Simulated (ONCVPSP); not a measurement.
**Pseudopotential generation, with input and output: Cu**

- system: copper (Cu, Z = 29), core [Ne], reference valence 3s2 3p6 3d10 4s1, valence charge 19.
- method: ONCV potential, PBE, scalar-relativistic, made with ONCVPSP 4.0.1

## The input
```
# ATOM AND REFERENCE CONFIGURATION
# atsym  z   nc   nv     iexc    psfile
  Cu 29.00    3    4        4      upf
#
#   n    l    f
    1    0    2.00
    2    0    2.00
    2    1    6.00
    3    0    2.00
    3    1    6.00
    3    2   10.00
    4    0    1.00
#
# PSEUDOPOTENTIAL AND OPTIMIZATION
# lmax
    3
#
#   l,   rc,      ep,       ncon, nbas, qcut
    0    1.40    0.00    4    9    6.80
    1    0.80    0.00    4    7   10.10
    2    0.80    0.00    4    9   19.40
    3    1.30    0.35    3    7    9.20
#
# LOCAL POTENTIAL
# lloc, lpopt,  rc(5),   dvloc0
    2    5    0.80    0.00
#
# VANDERBILT-KLEINMAN-BYLANDER PROJECTORs
# l, nproj, debl
    0    2    2.20
    1    3    1.00
    2    0    2.70
    3    1    3.30
#
# MODEL CORE CHARGE
# icmod, fcfact, rcfact
    3    2.75    1.45
#
# LOG DERIVATIVE ANALYSIS
# epsh1, epsh2, depsh
   -6.00    5.00    0.04
#
# OUTPUT GRID
# rlmax, drl
    6.00    0.01
#
# TEST CONFIGURATIONS
# ncnf
    4
# nvcnf
#   n    l    f
    4
    3    0    2.00
    3    1    6.00
    3    2   10.00
    4    0    0.00
#
    4
    3    0    2.00
    3    1    6.00
    3    2    9.00
    4    0    0.00
#
    4
    3    0    2.00
    3    1    6.00
    3    2    8.00
    4    0    0.00
#
    5
    3    0    2.00
    3    1    6.00
    3    2    9.00
    4    0    1.00
    4    1    1.00
#
```

Hardware: 1 CPU thread, shared host.

Launched with:
```bash
oncvpsp.x < Cu.dat > Cu.out
```

## Output (extracts)
```
ONCVPSP  (Optimized Norm-Conservinng Vanderbilt PSeudopotential)
scalar-relativistic version 4.0.1

#   n    l    f        energy (Ha)
    1    0    2.00    -3.2527452E+02
    2    0    2.00    -3.9045224E+01
    2    1    6.00    -3.3698282E+01
    3    0    2.00    -4.2152924E+00
    3    1    6.00    -2.6512387E+00
    3    2   10.00    -1.8516466E-01
    4    0    1.00    -1.6941097E-01

Reference configufation results
  iterations    31
  all-electron total energy (Ha)   -1.65484922D+03

Begin loop to  construct optimized pseudo wave functions
and semi-local pseudopoentials for all angular momenta

Calculating optimized projector #   1

 for l=   0

    Fraction of norm inside rc  0.981178
    Optimizing pswf for qcut=   6.81 a_B^-1,  ecut=  23.20 Ha
    Residual kinetic energy error=  6.74D-06 Ha

    Energy error per electron        Cutoff
         Ha          eV             Ha
         0.01000     0.27211       13.28
         0.00100     0.02721       17.05
         0.00010     0.00272       20.07
         0.00001     0.00027       23.05

Calculating optimized projector #   2

 for l=   0

    Fraction of norm inside rc  0.056748
    Optimizing pswf for qcut=   6.81 a_B^-1,  ecut=  23.20 Ha
    Residual kinetic energy error=  2.61D-05 Ha

    Energy error per electron        Cutoff
         Ha          eV             Ha
         0.01000     0.27211        8.81
         0.00100     0.02721       12.70
         0.00010     0.00272       16.12
         0.00001     0.00027       60.87

WARNING wellstate: negative energy specified for n= 4 l=  1
WARNING scattering state with energy  0.25000000
WARNING will be used for the first projector

   Wellstate for l =  1  n =  4
     eigenvalue =   0.2500
     asymptotic potential =   0.7500
     half-point radius =  3.6038

   Wellstate for l =  1  n =  5
     eigenvalue =   1.2500
     asymptotic potential =   1.7500
     half-point radius =  3.8141

Calculating optimized projector #   1

 for l=   1

    Fraction of norm inside rc  0.627218
    Optimizing pswf for qcut=  10.11 a_B^-1,  ecut=  51.11 Ha
    Residual kinetic energy error=  6.97D-04 Ha

    Energy error per electron        Cutoff
         Ha          eV             Ha
         0.01000     0.27211       33.63
         0.00100     0.02721       43.75
         0.00010     0.00272      200.21
         0.00001     0.00027      241.27

Calculating optimized projector #   2

 for l=   1

    Fraction of norm inside rc  0.031435
    Optimizing pswf for qcut=  10.11 a_B^-1,  ecut=  51.11 Ha
    Residual kinetic energy error=  5.44D-05 Ha

    Energy error per electron        Cutoff
         Ha          eV             Ha
         0.01000     0.27211       24.84
         0.00100     0.02721       34.29
         0.00010     0.00272       43.45
         0.00001     0.00027      121.46

Calculating optimized projector #   3

 for l=   1

    Fraction of norm inside rc  0.026829
    Optimizing pswf for qcut=  10.11 a_B^-1,  ecut=  51.11 Ha
    Residual kinetic energy error=  6.01D-05 Ha

    Energy error per electron        Cutoff
         Ha          eV             Ha
         0.01000     0.27211       25.32
         0.00100     0.02721       34.86
         0.00010     0.00272       44.13
         0.00001     0.00027      121.05

Calculating optimized projector #   1

 for l=   2

    Fraction of norm inside rc  0.451616
    Optimizing pswf for qcut=  19.39 a_B^-1,  ecut= 187.91 Ha
    Residual kinetic energy error=  2.96D-05 Ha

    Energy error per electron        Cutoff
         Ha          eV             Ha
         0.01000     0.27211      115.76
         0.00100     0.02721      141.03
         0.00010     0.00272      163.02

   Wellstate for l =  3  n =  4
     eigenvalue =   0.3500
     asymptotic potential =   0.8500
     half-point radius =  9.1788

Calculating optimized projector #   1

 for l=   3

    Fraction of norm inside rc  0.000105
    Optimizing pswf for qcut=   9.21 a_B^-1,  ecut=  42.44 Ha
    Residual kinetic energy error=  5.92D-09 Ha

    Energy error per electron        Cutoff
         Ha          eV             Ha
         0.01000     0.27211        0.81
         0.00100     0.02721        1.53
         0.00010     0.00272        4.51
         0.00001     0.00027       13.20

Construct Vanderbilt / Kleinmman-Bylander projectors

B matrix Hermiticity error, ll=   0
   1   2    4.1653E-04

  Orthonormal projector coefficients  3.1212E+01  2.4403E+00

B matrix Hermiticity error, ll=   1
   1   2    3.5237E-04
   1   3   -4.6366E-04
   2   3    3.2083E-05

  Orthonormal projector coefficients -9.8221E+01  3.7307E+01  1.1366E+01

Model core correction analysis
  based on d2Exc/dn_idn_j

d2excae - all-electron derivatives

   -4.338144D-02   -4.014180D-02   -2.757816D-02   -1.541291D-03
   -4.014198D-02   -3.848482D-02   -2.725529D-02   -1.864240D-03
   -2.757852D-02   -2.725551D-02   -2.460790D-02   -7.274296D-03
   -1.541147D-03   -1.863896D-03   -7.272240D-03   -3.482237D-02

d2excps - pseudofunction derivatives with no core correction

   -5.435855D-02   -4.024891D-02   -3.050815D-02   -2.268570D-03
   -4.025002D-02   -3.929747D-02   -2.999936D-02   -1.836427D-03
   -3.050944D-02   -2.999955D-02   -2.631695D-02   -7.366781D-03
   -2.268492D-03   -1.836077D-03   -7.364727D-03   -3.485983D-02

rms 2nd derivative error    3.136618E-03

rmatch, rhocmatch    0.3397   94.6682

Teter function model core charge with specified parameters

d2excps - pseudofunction derivatives with core correction

   -4.064214D-02   -3.740955D-02   -2.844963D-02   -1.534080D-03
   -3.740945D-02   -3.822153D-02   -2.890762D-02   -1.685490D-03
   -2.844978D-02   -2.890783D-02   -2.522937D-02   -7.263811D-03
   -1.533924D-03   -1.685139D-03   -7.261756D-03   -3.482069D-02

rms 2nd derivative error    1.367810E-03

Pseudoatom total energy -198.085188

Diagnostic tests using Vanderbilt-Kleinman-Bylander pseudopotentials
  1 or more projectors used as specified by nproj input data

   l    rcore       rmatch      e in        delta e   norm test  slope test

   0   1.4020244   1.4445929  -4.2152924   0.0000051   1.0002222   1.0001907
   0   1.4020244   1.4445929  -0.1694110   0.0000025   1.0000284   1.0000222

   1   0.8037914   0.8281963  -2.6512387  -0.0001400   1.0002202   1.0002592
   1   0.8037914   0.8281963   0.2500000  -0.0001246   1.0005140   1.0005140
   1   0.8037914   0.8281963   1.2500000  -0.0001335   1.0005775   1.0005775

   2   0.8037914   0.8281963  -0.1851647   0.0000228   1.0000129   0.9999910

   3   1.3049077   1.3445275   0.3500000  -0.0000456   1.0000064   1.0000064

 Testing for bound ghosts
   n   l    E NL Schr. Eq   E Basis Diag.   E Cutoff

   1   0       -4.215287       -4.215261    178.74
   2   0       -0.169408       -0.069445    178.74

   2   1       -2.651379       -2.646746    467.65

 Testing for highly-localized positive-energy ghosts
       l    <radius>/rc     E Basis Diag.   E Cutoff

       0        0.386534        4.432213    178.74  WARNING - GHOST(+)

       1        0.935757       29.602878    467.65  WARNING - GHOST(+)

       1        0.344222       91.456413    467.65  WARNING - GHOST(+)

       3        0.892237        9.723846    123.84  WARNING - GHOST(+)

Test configuration 0

   n   l     f        eae           eps        diff
   1   0  2.0000 -325.27451999
   2   0  2.0000  -39.04522397
   2   1  6.0000  -33.69828223
   3   0  2.0000   -4.21529237   -4.21528724    5.13D-06
   3   1  6.0000   -2.65123870   -2.65137867   -1.40D-04
   3   2 10.0000   -0.18516466   -0.18514189    2.28D-05
   4   0  1.0000   -0.16941097   -0.16940847    2.50D-06

    Total energies and differences
      AE_ref= -1.65484922D+03  AE_tst= -1.65484922D+03  dif=  0.00D+00
      PS_ref= -1.98085188D+02  PS_tst= -1.98085188D+02  dif=  1.11D-12
      PSP excitation error= -1.11D-12

Test configuration 1

psatom: WARNING lschvkbb convergence error n,l,iter=   3   2  31
ea(ii),et,emin,emax -3.360558E-01 -3.696614E-01 -3.696614E-01 -3.696614E-01
run_config: WARNING for fully non-local PS atom, stg. 1
 WARNING no output for configuration 2

Test configuration 2

   n   l     f        eae           eps        diff
   1   0  2.0000 -326.21755518
   2   0  2.0000  -39.99094519
   2   1  6.0000  -34.64342349
   3   0  2.0000   -5.15541721   -5.15631539   -8.98D-04
   3   1  6.0000   -3.58743895   -3.58788468   -4.46D-04
   3   2  9.0000   -1.08881248   -1.08897398   -1.62D-04

    Total energies and differences
      AE_ref= -1.65484922D+03  AE_tst= -1.65376575D+03  dif=  1.08D+00
      PS_ref= -1.98085188D+02  PS_tst= -1.97001675D+02  dif=  1.08D+00
      PSP excitation error= -4.49D-05

Test configuration 3

psatom: WARNING lschvkbb convergence error n,l,iter=   3   2   3
ea(ii),et,emin,emax -1.851419E-01 -2.036561E-01 -2.036561E-01 -2.036561E-01
run_config: WARNING for fully non-local PS atom, stg. 1
 WARNING no output for configuration 4

Test configuration 4

   n   l     f        eae           eps        diff
   1   0  2.0000 -325.54362791
   2   0  2.0000  -39.33152064
   2   1  6.0000  -33.98272063
   3   0  2.0000   -4.48747822   -4.48899616   -1.52D-03
   3   1  6.0000   -2.91886881   -2.91956274   -6.94D-04
   3   2  9.0000   -0.42582113   -0.42579030    3.08D-05
   4   0  1.0000   -0.26246924   -0.26250415   -3.49D-05
   4   1  1.0000   -0.07749911   -0.07749586    3.25D-06

    Total energies and differences
      AE_ref= -1.65484922D+03  AE_tst= -1.65459886D+03  dif=  2.50D-01
      PS_ref= -1.98085188D+02  PS_tst= -1.97834888D+02  dif=  2.50D-01
      PSP excitation error=  6.65D-05
```

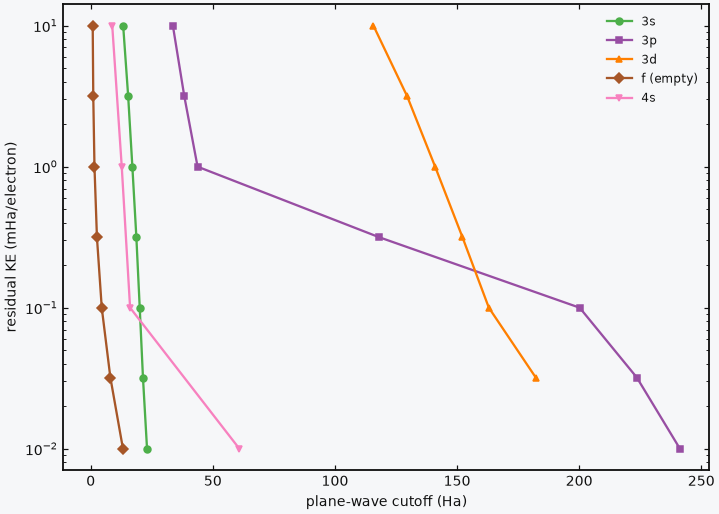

*Residual kinetic energy of the pseudo-waves (the first of each channel, and further valence shells) beyond the plane-wave cutoff, as the generator prints it.*

- Hardest wave at 1 mHa per electron: 3d, with rc = 0.80 bohr and qcut = 19.4 1/bohr. The optimisation minimises, but can't always remove, the kinetic energy above qcut²/2 = 188.2 Ha, and a larger rc would as a rule soften the wave at some cost in transferability.
- Cutoffs for the occupied states: 141 Ha for 1 mHa and 200 Ha for 0.1 mHa per electron. The first is set by 3d.
- Cutoffs for 1 mHa per electron: 3d: 141 Ha; 3p: 44 Ha; 3s: 17 Ha; 4s: 13 Ha; f (empty): 1.5 Ha.

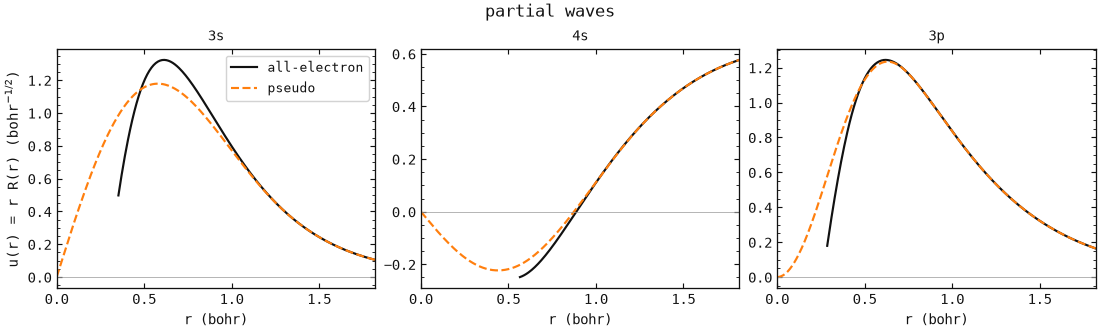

*Partial waves u(r) = r R(r), all-electron (solid) and pseudo (dashed). The innermost oscillations of some all-electron curves aren't drawn. Reference configuration 3s2 3p6 3d10 4s1.*

- Matching radii: 3s at 1.40 bohr; 4s at 1.40 bohr; 3p at 0.80 bohr. The curves merge smoothly, so the plot gives these only roughly.
- Nodes of the pseudo-waves: 3s has no node; 4s has a node at about 0.9 bohr; 3p has no node. A node in 4s is expected, since a lower shell of the same l is also in the valence and the two must stay orthogonal.

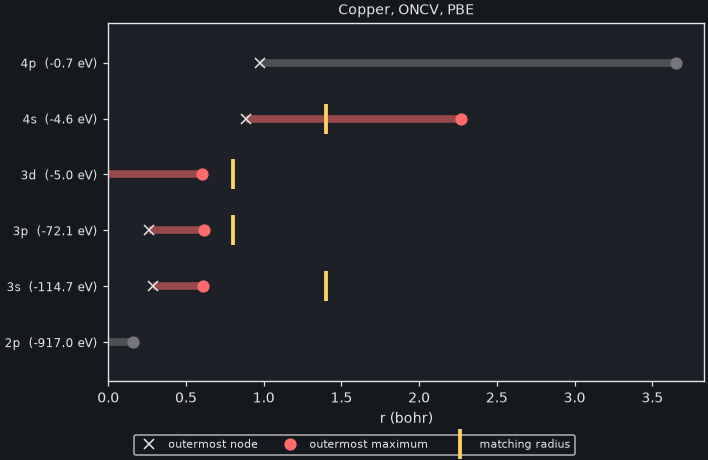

*Outer shells of the all-electron reference atom: each bar runs from the outermost node (or the nucleus) to the outermost maximum of u(r); the tick is the radius chosen for the pseudo-wave. Shells without a tick have no pseudo-wave of their own. Levels, nodes and maxima are from ld1.x, scalar-relativistic.*

- Radii against the shells: 3s: 1.40 bohr, outside the maximum; 3p: 0.80 bohr, outside the maximum; 3d: 0.80 bohr, outside the maximum; 4s: 1.40 bohr, between node and maximum.

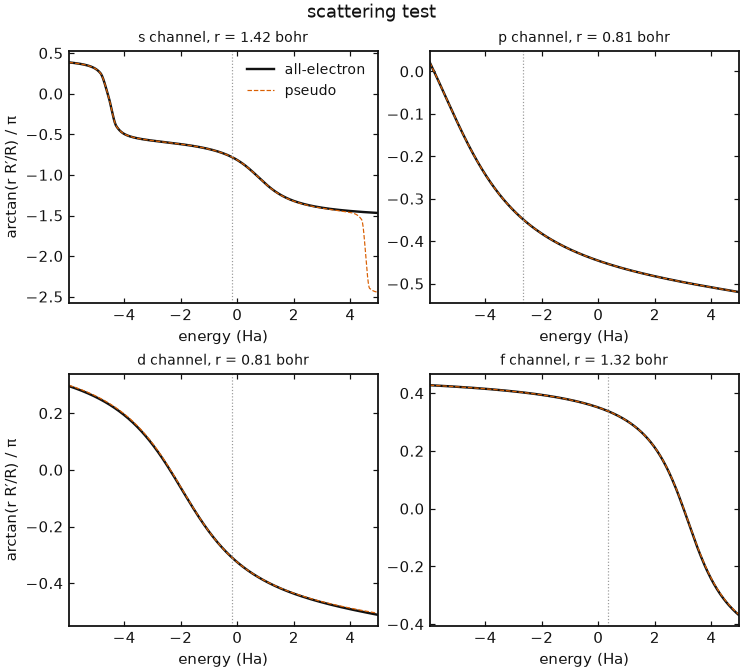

*Unwrapped phase arctan(r R′/R) in units of π against energy, all-electron (solid) and pseudo (dashed); the pseudo phase is matched to the all-electron one at the reference energy. Here R(r) is the radial function. A near-vertical step is a level narrower than the spacing of the points behind the curves. The dotted line marks the reference energy of the channel.*

- Ghost states: Going away from the reference energies, the phases part by more than π/2 in: s at about 4.5 Ha (above its reference energy, pseudo phase lower, at the flagged ghost). Such a step is either a state that only one of the two atoms has or an ordinary level shifted in energy. The separate test gives: no bound ghost flagged; GHOST(+) flagged for s at 120.6 eV, f at 264.6 eV (flags above 300 eV left out).
- Range over which the phases agree within 0.05 rad: s: up to about 3.9 Ha; p: over the whole range drawn; d: over the whole range drawn; f: over the whole range drawn.

## Results in brief

- outcome: generated
- cutoffs needed: 141 Ha and 200 Ha (the cutoffs at which the residual kinetic energy of the hardest occupied pseudo-wave falls to 1 and 0.1 mHa per electron)
- ghost test: no bound ghost flagged; GHOST(+) flagged for s at 120.6 eV, f at 264.6 eV (flags above 300 eV left out)
- configuration tests: 2 of 4 tests not solved
- rms error of d²Exc/dni dnj: 3.14 mHa without and 1.37 mHa with the model core
- largest excitation error among the tests solved: +1.8 meV (all-electron minus pseudo) for 3s2 3p6 3d9 4s1 4p1
- range over which the phases arctan(r R′/R) at the test radius agree within 0.05 rad (a looser test near the poles than one of phase shifts): s: up to about 3.9 Ha; p: over the whole range computed; d: over the whole range computed; f: over the whole range computed
- wall time: 4.6 s

## Remarks

Warnings of the program, in the generation or the tests: wellstate: negative energy specified for n= 4 l= 1; psatom: WARNING lschvkbb convergence error n,l,iter= 3 2 3.
